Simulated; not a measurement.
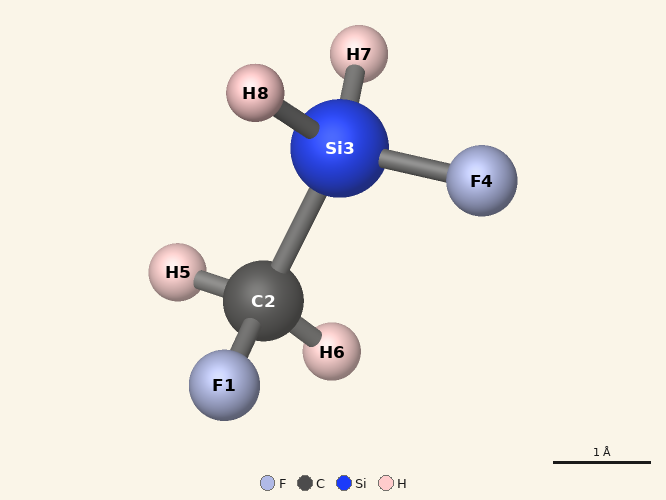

Orthographic view with a scale bar. The geometry was computed by an optimisation with PBE-D4/def2-SVP. No frequency run is at hand to confirm it as a minimum.

Give an XYZ file in the frame of the picture: x to the right, y up, z towards the viewer, origin at the mean of the atomic positions.

```xyz
8
CH4F2Si
F   -0.82  -1.67   0.61
C   -0.42  -0.80  -0.39
Si   0.37   0.77   0.32
F    1.83   0.44   0.97
H   -1.31  -0.51  -1.01
H    0.29  -1.32  -1.08
H    0.57   1.75  -0.81
H   -0.50   1.35   1.39
```

The calculation behind this (8 atoms in its input) took 72 s (wall time) on 2 threads of Arm Neoverse N1. The host was shared with other jobs. The program was a development build.
